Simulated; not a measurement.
# Layer-resolved density of states of La/Al(100)

The density of states of La/Al(100), projected onto the atoms of each layer (PBE, 6 × 6 k-points in the plane). Symbols along the top name the layers, the dashed line is the Fermi level. The brightest or darkest 1 % of values share one colour.

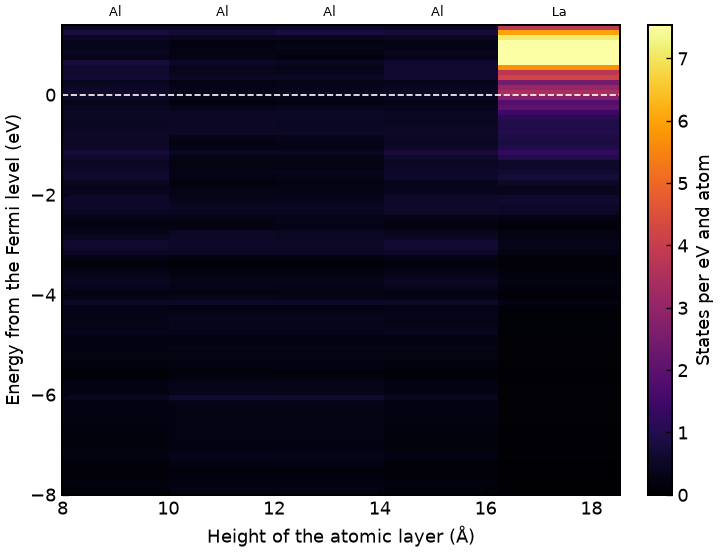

Within 1 eV of the Fermi level the La layer at 17.4 Å (one atom a cell, where full layers have four) has the most states, 8.46 per eV and atom, and the Al layers at 11.0 and 13.0 Å the fewest, 0.37. There is one La atom to 32.8 Å² of surface. La sits on the upper face alone, in hollows; whether it would rather sit elsewhere isn't told here. The lower face is bare. Only some of the empty bands were computed, so the map stops below the last of them and may lack states near its top.

Cost of the run (relaxation of atoms and DOS, PBE, LaAl16, 17 atoms, k-mesh 6×6×1, cutoff 420 eV): 2.2 min of wall time on 2 threads of Arm Neoverse V1, shared host.
